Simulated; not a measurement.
# Infrared and Raman spectrum of RbH from first principles

RbH in the hexagonal space group P6₃/mmc; a = 4.072 Å and c = 7.236 Å. The modes were computed with PBEsol by linear response, at the computed lattice constants. Each line is drawn with a width of 10 cm⁻¹, chosen for the plot; the lines are those of transverse modes, and the longitudinal ones of polar modes lie higher.

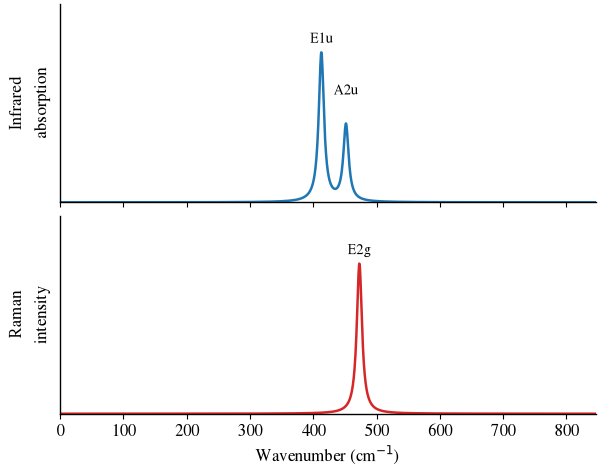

The primitive cell has four atoms, so there are 9 optical modes at the zone centre; they fall on six frequencies. The strongest infrared line is the E1u one at 412.8 cm⁻¹. Only the E2g mode at 472.9 cm⁻¹ shows in the Raman spectrum. The crystal has a centre of inversion, so no mode shows in both spectra. The modes at 36, 107 and 738 cm⁻¹ have next to no strength in either spectrum.

| frequency (cm⁻¹) | modes | infrared (strongest = 100) | Raman (strongest = 100) |
| --- | --- | --- | --- |
| 36.1 | 2 | 0 | 0 |
| 107.0 | 1 | 0 | 0 |
| 412.8 | 2 | 100 | 0 |
| 451.7 | 1 | 51 | 0 |
| 472.9 | 2 | 0 | 100 |
| 737.9 | 1 | 0 | 0 |

This is a hypothetical crystal: its structure was drawn up for calculations, not measured.

The run (DFPT phonons and Raman tensors, PBEsol, RbH, 4 atoms, k-mesh 6×6×4, cutoff 420 eV) took 41 s on 4 threads of AMD EPYC 9R45 (Zen 5), shared host.
